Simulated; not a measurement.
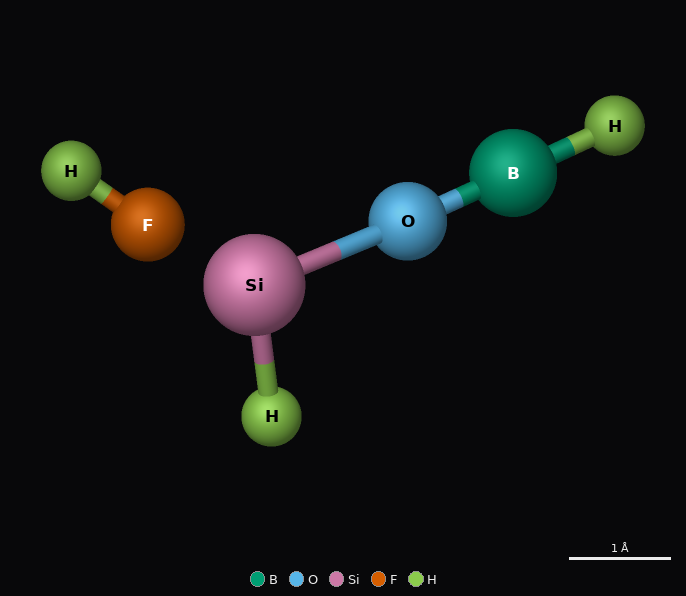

Simulated data, not a measurement (program: the program).

The picture shows a molecular structure as a ball-and-stick model. Every bond is drawn as one stick, whatever its order.

State: charge +1, singlet.

Description:

Formula BFH₃OSi⁺. Judged by distances it falls into 2 fragments: BH2OSi, HF. The point group is C1. Coordination, clear cases only: 1 B linear; 1 Si bent.

The PBE0-D4/def2-TZVP run behind this (7 atoms in its input) took 18 s of wall time on 2 threads of Arm Neoverse V2. The host was shared with other jobs. The program was a development build.
